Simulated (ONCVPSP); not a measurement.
Run report: Ta, pseudopotential generation (part 1 of 2)

- system: tantalum (Ta, Z = 73), core [Kr] 4d10, reference valence 4f13 5s2 5p6 5d4 6s2, valence charge 27.
- method: ONCV potential, PBE, fully relativistic, made with ONCVPSP 4.0.1

### Output (extracts)
```
ONCVPSP  (Optimized Norm-Conservinng Vanderbilt PSeudopotential)
relativistic version 4.0.1

#   n    l    f        energy (Ha)
    1    0    2.00    -2.4727987D+03
    2    0    2.00    -4.2485827D+02
    2    1    6.00    -3.5931640D+02    -4.0599573D+02
    3    0    2.00    -9.7639891D+01
    3    1    6.00    -7.9220360D+01    -8.9268375D+01
    3    2   10.00    -6.2918041D+01    -6.5105657D+01
    4    0    2.00    -2.0192055D+01
    4    1    6.00    -1.4415430D+01    -1.6740453D+01
    4    2   10.00    -8.3175006D+00    -8.7464613D+00
    4    3   13.00    -1.1794859D+00    -1.2555376D+00
    5    0    2.00    -2.8232440D+00
    5    1    6.00    -1.4616087D+00    -1.8020674D+00
    5    2    4.00    -1.5915018D-01    -1.8504942D-01
    6    0    2.00    -2.0587546D-01

Reference configufation results
  iterations    31
  all-electron total energy (Ha)   -1.56249900D+04

Begin loop to  construct optimized pseudo wave functions
and semi-local pseudopoentials for all angular momenta

Calculating optimized projector #   1

 for l=   0

    Fraction of norm inside rc  0.962202
    Optimizing pswf for qcut=   5.60 a_B^-1,  ecut=  15.69 Ha
    Residual kinetic energy error=  1.89D-04 Ha

    Energy error per electron        Cutoff
         Ha          eV             Ha
         0.01000     0.27211        8.78
         0.00100     0.02721       13.21
         0.00010     0.00272       22.06
         0.00001     0.00027       39.91

Calculating optimized projector #   2

 for l=   0

    Fraction of norm inside rc  0.072883
    Optimizing pswf for qcut=   5.60 a_B^-1,  ecut=  15.69 Ha
    Residual kinetic energy error=  2.36D-04 Ha

    Energy error per electron        Cutoff
         Ha          eV             Ha
         0.01000     0.27211        4.50
         0.00100     0.02721       13.10
         0.00010     0.00272       21.83
         0.00001     0.00027       46.99

   Wellstate for l =  1  n =  7 kap= -2
     eigenvalue =   1.9384
     asymptotic potential =   2.4384
     half-point radius =  3.4762

Calculating optimized projector #   1

 for l=   1

    Fraction of norm inside rc  0.935246
    Optimizing pswf for qcut=   7.59 a_B^-1,  ecut=  28.83 Ha
    Residual kinetic energy error=  5.92D-08 Ha

    Energy error per electron        Cutoff
         Ha          eV             Ha
         0.01000     0.27211        8.08
         0.00100     0.02721       10.35
         0.00010     0.00272       15.46
         0.00001     0.00027       21.02

Calculating optimized projector #   2

 for l=   1

    Fraction of norm inside rc  0.187160
    Optimizing pswf for qcut=   7.59 a_B^-1,  ecut=  28.83 Ha
    Residual kinetic energy error=  6.11D-07 Ha

    Energy error per electron        Cutoff
         Ha          eV             Ha
         0.01000     0.27211        7.94
         0.00100     0.02721       16.72
         0.00010     0.00272       22.27
         0.00001     0.00027       25.45

   Wellstate for l =  1  n =  7 kap=  1
     eigenvalue =   1.5979

Calculating optimized projector #   1

 for l=   1

    Fraction of norm inside rc  0.962744
    Optimizing pswf for qcut=   7.59 a_B^-1,  ecut=  28.83 Ha
    Residual kinetic energy error=  3.41D-08 Ha

    Energy error per electron        Cutoff
         Ha          eV             Ha
         0.01000     0.27211       10.29
         0.00100     0.02721       13.18
         0.00010     0.00272       15.88
         0.00001     0.00027       18.10

Calculating optimized projector #   2

 for l=   1

    Fraction of norm inside rc  0.217443
    Optimizing pswf for qcut=   7.59 a_B^-1,  ecut=  28.83 Ha
    Residual kinetic energy error=  5.42D-07 Ha

    Energy error per electron        Cutoff
         Ha          eV             Ha
         0.01000     0.27211        9.48
         0.00100     0.02721       12.47
         0.00010     0.00272       21.40
         0.00001     0.00027       25.07

   Wellstate for l =  2  n =  6 kap= -3
     eigenvalue =   0.5408
     asymptotic potential =   1.0408
     half-point radius =  4.6033

Calculating optimized projector #   1

 for l=   2

    Fraction of norm inside rc  0.739184
    Optimizing pswf for qcut=   5.30 a_B^-1,  ecut=  14.05 Ha
    Residual kinetic energy error=  4.49D-05 Ha

    Energy error per electron        Cutoff
         Ha          eV             Ha
         0.01000     0.27211        8.83
         0.00100     0.02721       11.28
         0.00010     0.00272       13.60
         0.00001     0.00027       27.93

Calculating optimized projector #   2

 for l=   2

    Fraction of norm inside rc  0.195325
    Optimizing pswf for qcut=   5.30 a_B^-1,  ecut=  14.05 Ha
    Residual kinetic energy error=  6.47D-05 Ha

    Energy error per electron        Cutoff
         Ha          eV             Ha
         0.01000     0.27211        8.86
         0.00100     0.02721       11.51
         0.00010     0.00272       13.76
         0.00001     0.00027       20.32

   Wellstate for l =  2  n =  6 kap=  2
     eigenvalue =   0.5150

Calculating optimized projector #   1

 for l=   2

    Fraction of norm inside rc  0.771909
    Optimizing pswf for qcut=   5.30 a_B^-1,  ecut=  14.05 Ha
    Residual kinetic energy error=  6.18D-05 Ha

    Energy error per electron        Cutoff
         Ha          eV             Ha
         0.01000     0.27211        9.13
         0.00100     0.02721       11.53
         0.00010     0.00272       13.97
         0.00001     0.00027       36.37

Calculating optimized projector #   2

 for l=   2

    Fraction of norm inside rc  0.189117
    Optimizing pswf for qcut=   5.30 a_B^-1,  ecut=  14.05 Ha
    Residual kinetic energy error=  8.40D-05 Ha

    Energy error per electron        Cutoff
         Ha          eV             Ha
         0.01000     0.27211        9.07
         0.00100     0.02721       11.72
         0.00010     0.00272       14.01
         0.00001     0.00027       22.08

   Wellstate for l =  3  n =  5 kap= -4
     eigenvalue =   0.1205
     asymptotic potential =   0.6205
     half-point radius = 22.0617

Calculating optimized projector #   1

 for l=   3

    Fraction of norm inside rc  0.841894
    Optimizing pswf for qcut=  20.52 a_B^-1,  ecut= 210.58 Ha
    Residual kinetic energy error=  1.90D-06 Ha

    Energy error per electron        Cutoff
         Ha          eV             Ha
         0.01000     0.27211      152.83
         0.00100     0.02721      172.89
         0.00010     0.00272      188.36
         0.00001     0.00027      200.85

Calculating optimized projector #   2

 for l=   3

    Fraction of norm inside rc  0.000043
    Optimizing pswf for qcut=  20.52 a_B^-1,  ecut= 210.58 Ha
    Residual kinetic energy error=  2.54D-10 Ha

    Energy error per electron        Cutoff
         Ha          eV             Ha
         0.01000     0.27211        0.35
         0.00100     0.02721       36.93
         0.00010     0.00272       91.31
         0.00001     0.00027      126.39

   Wellstate for l =  3  n =  5 kap=  3
     eigenvalue =   0.0445

Calculating optimized projector #   1

 for l=   3

    Fraction of norm inside rc  0.849673
    Optimizing pswf for qcut=  20.52 a_B^-1,  ecut= 210.58 Ha
    Residual kinetic energy error=  1.99D-06 Ha

    Energy error per electron        Cutoff
         Ha          eV             Ha
         0.01000     0.27211      153.29
         0.00100     0.02721      173.22
         0.00010     0.00272      188.64
         0.00001     0.00027      201.12

Calculating optimized projector #   2

 for l=   3

    Fraction of norm inside rc  0.000039
    Optimizing pswf for qcut=  20.52 a_B^-1,  ecut= 210.58 Ha
    Residual kinetic energy error=  2.58D-10 Ha

    Energy error per electron        Cutoff
         Ha          eV             Ha
         0.01000     0.27211        0.35
         0.00100     0.02721       34.55
         0.00010     0.00272       90.38
         0.00001     0.00027      125.90

Construct Vanderbilt / Kleinmman-Bylander projectors

B matrix Hermiticity error, ll=  0  kap= -1
   1   2    3.3776D-04

  Orthonormal projector coefficients  2.5729E+01  2.0439E+00

B matrix Hermiticity error, ll=  1  kap= -2
   1   2   -4.7562D-04

  Orthonormal projector coefficients  1.7584E+01  1.2646E+00

B matrix Hermiticity error, ll=  1  kap=  1
   1   2   -5.7083D-04

  Orthonormal projector coefficients  1.7998E+01  1.3120E+00

B matrix Hermiticity error, ll=  2  kap= -3
   1   2    6.2393D-05

  Orthonormal projector coefficients  6.7353E+00 -3.5197E+00

B matrix Hermiticity error, ll=  2  kap=  2
   1   2    6.5451D-05

  Orthonormal projector coefficients  7.7944E+00 -2.2686E+00

B matrix Hermiticity error, ll=  3  kap= -4
   1   2    1.0919D-05

  Orthonormal projector coefficients -3.0497E+01 -9.4268E+00

B matrix Hermiticity error, ll=  3  kap=  3
   1   2    1.1212D-05

  Orthonormal projector coefficients -3.0746E+01 -9.5493E+00

 Orthonormal scalar projector coefficients, l =  1
  1.7693E+01  1.2864E+00  2.3169E-02  4.7832E-05

 Orthonormal spin-orbit projector coefficients, l =  1
 -1.2146E+00  7.9284E-01  1.1486E-01 -9.1220E-04

 Orthonormal scalar projector coefficients, l =  2
  7.1180E+00 -2.9760E+00 -2.4214E-03  8.3631E-05

 Orthonormal spin-orbit projector coefficients, l =  2
 -9.9453E-01  5.6838E-02  1.5739E-02 -2.1430E-03

 Orthonormal scalar projector coefficients, l =  3
 -3.0603E+01 -9.4793E+00 -4.4622E-06 -3.1623E-07

 Orthonormal spin-orbit projector coefficients, l =  3
  7.1681E-02  3.5098E-02 -5.9185E-04 -3.0547E-05

Pseudoatom total energy -332.454079

Diagnostic tests using Vanderbilt-Kleinman-Bylander pseudopotentials
  relativistic with J = L +/- 1/2 projectors

   l  kap   rcore       rmatch      e in        delta e    norm test   slope test

   0  -1   1.8098097   1.8647594  -2.8232440   0.0000031   1.0002216   1.0002087
   0  -1   1.8098097   1.8647594  -0.2058755   0.0000032   1.0000357   1.0000285

   1  -2   2.0520621   2.1143672  -1.4616087  -0.0000057   0.9999706   0.9999699
   1   1   2.0520621   2.1143672  -1.8020674  -0.0000003   1.0001060   1.0000979
   1  -2   2.0520621   2.1143672   1.9383913   0.0000351   1.0001383   1.0001383
   1   1   2.0520621   2.1143672   1.8564010   0.0000309   1.0000297   1.0000297

   2  -3   2.5604470   2.6381877  -0.1591502   0.0001750   1.0028395   1.0035337
   2   2   2.5604470   2.6381877  -0.1850494  -0.0000012   1.0000683   1.0000602
   2  -3   2.5604470   2.6381877   0.5408498   0.0000218   1.0002076   1.0002076
   2   2   2.5604470   2.6381877   0.5267609  -0.0000032   1.0001557   1.0001557

   3  -4   0.9042055   0.9316591  -1.1794859  -0.0000726   1.0004966   1.0005913
   3   3   0.9042055   0.9316591  -1.2555376   0.0000598   1.0005706   1.0004424
   3  -4   0.9042055   0.9316591   0.1205141  -0.0000408   1.0007848   1.0007848
   3   3   0.9042055   0.9316591   0.1205088  -0.0000386   1.0008013   1.0008013

Diagnostic tests using Vanderbilt-Kleinman-Bylander pseudopotentials
  relativistic with scalar and spin-orbit non-local projectors

   l  kap   rcore       rmatch      e in        delta e    norm test   slope test

   0  -1   1.8098097   1.8647594  -2.8232440   0.0000031   1.0002216   1.0002087
   0  -1   1.8098097   1.8647594  -0.2058755   0.0000032   1.0000357   1.0000285

   1  -2   2.0520621   2.1143672  -1.4616087  -0.0000031   0.9999742   0.9999748
   1   1   2.0520621   2.1143672  -1.8020674  -0.0000061   1.0000966   1.0000864
   1  -2   2.0520621   2.1143672   1.9383913   0.0000504   1.0001367   1.0001367
   1   1   2.0520621   2.1143672   1.8564010  -0.0000048   1.0000329   1.0000329

   2  -3   2.5604470   2.6381877  -0.1591502   0.0011070   1.0012419   1.0055749
   2   2   2.5604470   2.6381877  -0.1850494   0.0010419   0.9990939   1.0025107
   2  -3   2.5604470   2.6381877   0.5408498   0.0017050   1.0006397   1.0006397
   2   2   2.5604470   2.6381877   0.5267609   0.0016121   1.0007093   1.0007093

   3  -4   0.9042055   0.9316591  -1.1794859  -0.0000712   1.0004966   1.0005919
   3   3   0.9042055   0.9316591  -1.2555376   0.0000609   1.0005708   1.0004429
   3  -4   0.9042055   0.9316591   0.1205141  -0.0000396   1.0007849   1.0007849
   3   3   0.9042055   0.9316591   0.1205088  -0.0000382   1.0008017   1.0008017

Ghost test for J = L + 1/2

 Testing for bound ghosts
   n   l    E NL Schr. Eq   E Basis Diag.   E Cutoff

       0                      -12.636952     58.26  WARNING - GHOST(-)
   1   0       -2.823241       -2.823175     58.26
   2   0       -0.205872       -0.169909     58.26

   2   1       -1.461614       -1.461588     53.39

       2                       -0.186376     67.66  WARNING - GHOST(-)
   3   2       -0.158975       -0.158451     67.66

   4   3       -1.179559       -1.177868    604.30

 Testing for highly-localized positive-energy ghosts
       l    <radius>/rc     E Basis Diag.   E Cutoff

       1        0.181824       -0.750908     53.39  WARNING - GHOST(+)

Ghost test for J = L - 1/2

 Testing for bound ghosts
   n   l    E NL Schr. Eq   E Basis Diag.   E Cutoff

       0                      -12.636952     58.26  WARNING - GHOST(-)
   1   0       -2.823241       -2.823175     58.26
   2   0       -0.205872       -0.169909     58.26

   2   1       -1.802068       -1.802033     53.39

   3   2       -0.185051       -0.184708     67.66

   4   3       -1.255478       -1.254021    604.30

 Testing for highly-localized positive-energy ghosts
       l    <radius>/rc     E Basis Diag.   E Cutoff

       1        0.185261        1.000612     53.39  WARNING - GHOST(+)

       2        0.410453        2.180759     67.66  WARNING - GHOST(+)

Test configuration 0

   n   l kap    f        eae           eps        diff
   1   0  -1  2.0000-2472.79865985
   2   0  -1  2.0000 -424.85827054
   2   1  -2  4.0000 -359.31640394
   2   1   1  2.0000 -405.99572802
   3   0  -1  2.0000  -97.63989071
   3   1  -2  4.0000  -79.22036005
   3   1   1  2.0000  -89.26837475
   3   2  -3  6.0000  -62.91804063
   3   2   2  4.0000  -65.10565668
   4   0  -1  2.0000  -20.19205503
   4   1  -2  4.0000  -14.41543009
   4   1   1  2.0000  -16.74045283
   4   2  -3  6.0000   -8.31750064
   4   2   2  4.0000   -8.74646129
   4   3  -4  7.4286   -1.17948592   -1.17955856   -7.26E-05
   4   3   3  5.5714   -1.25553763   -1.25547783    5.98E-05
   5   0  -1  2.0000   -2.82324403   -2.82324097    3.06E-06
   5   1  -2  4.0000   -1.46160870   -1.46161438   -5.69E-06
   5   1   1  2.0000   -1.80206745   -1.80206774   -2.85E-07
   5   2  -3  2.4000   -0.15915018   -0.15897520    1.75E-04
   5   2   2  1.6000   -0.18504942   -0.18505065   -1.23E-06
   6   0  -1  2.0000   -0.20587546   -0.20587224    3.22E-06

    Total energies and differences
      AE_ref= -1.56249900E+04  AE_tst= -1.56249900E+04  dif=  0.00E+00
      PS_ref= -3.32454079E+02  PS_tst= -3.32454079E+02  dif= -3.07E-12
      PSP excitation error=  3.07E-12

Test configuration 1

psatom_r: WARNING lschvkbb convergence error n,l,kap,iter=   3   2  -3


ea(ii),et,emin,emax -1.574404E-01 -1.731844E-01 -1.731844E-01 -1.731844E-01

psatom_r: WARNING lschvkbb convergence error n,l,kap,iter=   4   3  -4


ea(ii),et,emin,emax -1.147252E+00 -1.032526E+00 -1.032526E+00 -1.032526E+00

psatom_r: WARNING lschvkbb convergence error n,l,kap,iter=   1   0  -1


ea(ii),et,emin,emax -2.805599E+00 -2.525039E+00 -2.525039E+00 -2.525039E+00

psatom_r: WARNING lschvkbb convergence error n,l,kap,iter=   2   1  -2


ea(ii),et,emin,emax -1.450316E+00 -1.305285E+00 -1.305285E+00 -1.305285E+00

psatom_r: WARNING lschvkbb convergence error n,l,kap,iter=   3   2  -3


ea(ii),et,emin,emax -1.574404E-01 -1.731844E-01 -1.731844E-01 -1.731844E-01

psatom_r: WARNING lschvkbb convergence error n,l,kap,iter=   2   0  -1


ea(ii),et,emin,emax -2.042129E-01 -1.837916E-01 -1.837916E-01 -1.837916E-01
run_config_r: WARNING for fully non-local PS atom,
 WARNING no output for configuration 2

Test configuration 2

psatom_r: WARNING lschvkbb convergence error n,l,kap,iter=   3   2  -3


ea(ii),et,emin,emax -1.605980E-01 -1.766578E-01 -1.766578E-01 -1.766578E-01

psatom_r: WARNING lschvkbb convergence error n,l,kap,iter=   4   3  -4


ea(ii),et,emin,emax -1.156906E+00 -1.041215E+00 -1.041215E+00 -1.041215E+00

psatom_r: WARNING lschvkbb convergence error n,l,kap,iter=   1   0  -1


ea(ii),et,emin,emax -2.814331E+00 -2.532898E+00 -2.532898E+00 -2.532898E+00

psatom_r: WARNING lschvkbb convergence error n,l,kap,iter=   2   1  -2


ea(ii),et,emin,emax -1.458626E+00 -1.312763E+00 -1.312763E+00 -1.312763E+00

psatom_r: WARNING lschvkbb convergence error n,l,kap,iter=   3   2  -3


ea(ii),et,emin,emax -1.605980E-01 -1.766578E-01 -1.766578E-01 -1.766578E-01

psatom_r: WARNING lschvkbb convergence error n,l,kap,iter=   2   0  -1


ea(ii),et,emin,emax -2.104836E-01 -1.894352E-01 -1.894352E-01 -1.894352E-01
run_config_r: WARNING for fully non-local PS atom,
 WARNING no output for configuration 3

Test configuration 3

psatom_r: WARNING lschvkbb convergence error n,l,kap,iter=   4   3  -4


ea(ii),et,emin,emax -1.166445E+00 -1.049801E+00 -1.049801E+00 -1.049801E+00

psatom_r: WARNING lschvkbb convergence error n,l,kap,iter=   1   0  -1


ea(ii),et,emin,emax -2.823009E+00 -2.540708E+00 -2.540708E+00 -2.540708E+00

psatom_r: WARNING lschvkbb convergence error n,l,kap,iter=   2   1  -2


ea(ii),et,emin,emax -1.466907E+00 -1.320217E+00 -1.320217E+00 -1.320217E+00

psatom_r: WARNING lschvkbb convergence error n,l,kap,iter=   3   2  -3


ea(ii),et,emin,emax -1.653782E-01 -1.819161E-01 -1.819161E-01 -1.819161E-01

psatom_r: WARNING lschvkbb convergence error n,l,kap,iter=   2   0  -1


ea(ii),et,emin,emax -2.167606E-01 -1.950845E-01 -1.950845E-01 -1.950845E-01
run_config_r: WARNING for fully non-local PS atom,
 WARNING no output for configuration 4

Test configuration 4

   n   l kap    f        eae           eps        diff
   1   0  -1  2.0000-2473.17326768
   2   0  -1  2.0000 -425.23569986
   2   1  -2  4.0000 -359.69381583
   2   1   1  2.0000 -406.37299320
   3   0  -1  2.0000  -98.01586853
   3   1  -2  4.0000  -79.59631987
   3   1   1  2.0000  -89.64441288
   3   2  -3  6.0000  -63.29436057
   3   2   2  4.0000  -65.48202274
   4   0  -1  2.0000  -20.56779989
   4   1  -2  4.0000  -14.79131714
   4   1   1  2.0000  -17.11624115
   4   2  -3  6.0000   -8.69359038
   4   2   2  4.0000   -9.12251374
   4   3  -4  7.4286   -1.55509090   -1.56011722   -5.03E-03
   4   3   3  5.5714   -1.63119376   -1.63613438   -4.94E-03
   5   0  -1  2.0000   -3.19586011   -3.19811273   -2.25E-03
   5   1  -2  4.0000   -1.82655417   -1.82816189   -1.61E-03
   5   1   1  2.0000   -2.17087059   -2.17275458   -1.88E-03
   5   2  -3  1.8000   -0.48727567   -0.48722580    4.99E-05
   5   2   2  1.2000   -0.51719053   -0.51719297   -2.44E-06
   6   0  -1  2.0000   -0.47625152   -0.47652621   -2.75E-04

    Total energies and differences
      AE_ref= -1.56249900E+04  AE_tst= -1.56246613E+04  dif=  3.29E-01
      PS_ref= -3.32454079E+02  PS_tst= -3.32125286E+02  dif=  3.29E-01
      PSP excitation error= -8.19E-05
```

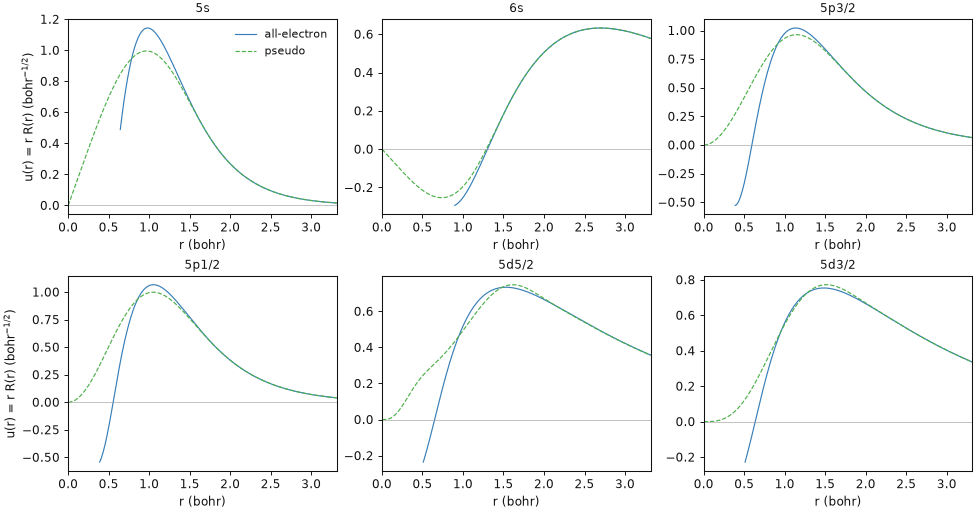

Figure 1. All-electron valence functions (solid) with their pseudo partners (dashed). The innermost oscillations of some all-electron curves aren't drawn. Reference configuration 4f13 5s2 5p6 5d4 6s2.

- Matching radii: 5s at 1.80 bohr; 6s at 1.80 bohr; 5p3/2 at 2.05 bohr; 5p1/2 at 2.05 bohr; 5d5/2 at 2.55 bohr; 5d3/2 at 2.55 bohr. The curves merge smoothly, so the plot gives these only roughly.
- Nodes of the pseudo-waves: 5s has no node; 6s has a node at about 1.3 bohr; 5p3/2 has no node; 5p1/2 has no node; 5d5/2 has no node; 5d3/2 has no node. A node in 6s is expected, since a lower shell of the same l is also in the valence and the two must stay orthogonal.
- Cutoffs needed: 173 Ha (loose) and 189 Ha (tight), as the cutoffs at which the residual kinetic energy of the hardest occupied pseudo-wave falls to 1 and 0.1 mHa per electron. The potential isn't sound: its ghost test gives GHOST(-) flagged for s at -343.9 eV, d5/2 at -5.1 eV; GHOST(+) flagged for p3/2 at -20.4 eV, p1/2 at 27.2 eV, d3/2 at 59.3 eV.

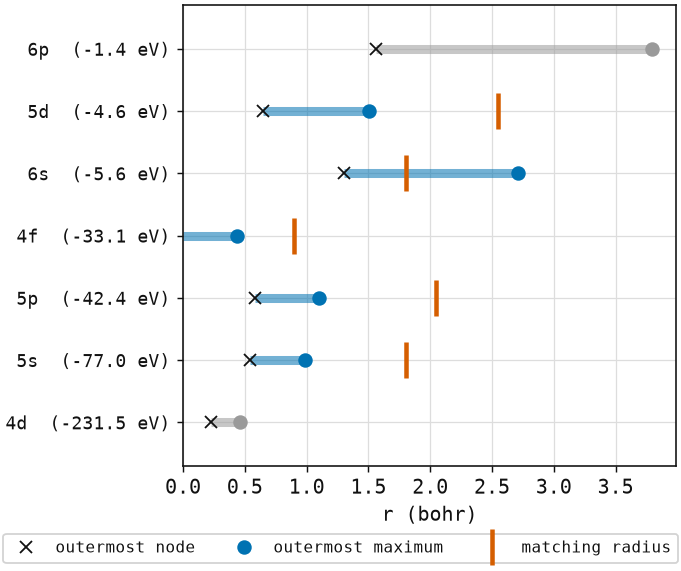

Figure 2. Outer shells of the all-electron reference atom: each bar runs from the outermost node (or the nucleus) to the outermost maximum of u(r); the tick is the radius chosen for the pseudo-wave. Shells without a tick have no pseudo-wave of their own. Levels, nodes and maxima are from ld1.x, scalar-relativistic.

- Radii against the shells: 5s: 1.80 bohr, outside the maximum; 5p: 2.05 bohr, outside the maximum; 4f: 0.90 bohr, outside the maximum; 6s: 1.80 bohr, between node and maximum; 5d: 2.55 bohr, outside the maximum.

(Continued in part 2.) Outcome of the run: generated, with a ghost state.

Time and hardware: the ONCVPSP run behind this took 13 s (wall time) on one thread (processor not recorded).
